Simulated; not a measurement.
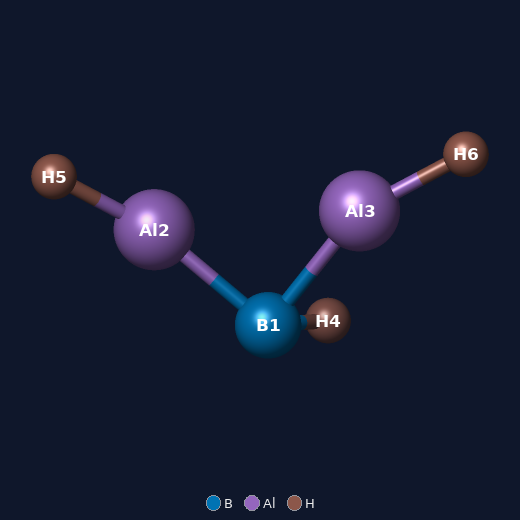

Atoms carry their numbers in the input. Computed geometry: PBE-D4/def2-SVP optimisation. No frequency run is at hand to confirm it as a minimum.

Give these bond angles: Al2–B1–Al3, Al2–B1–H4, Al3–B1–H4, B1–Al2–H5, B1–Al3–H6.

| angle | degrees |
| --- | --- |
| Al2–B1–Al3 | 88.3 |
| Al2–B1–H4 | 118.0 |
| Al3–B1–H4 | 77.8 |
| B1–Al2–H5 | 156.8 |
| B1–Al3–H6 | 156.5 |

Timing: the run behind this (6 atoms in its input) took 13 s of wall time on 2 threads of Arm Neoverse V1. The host was shared, and the program was a development build.
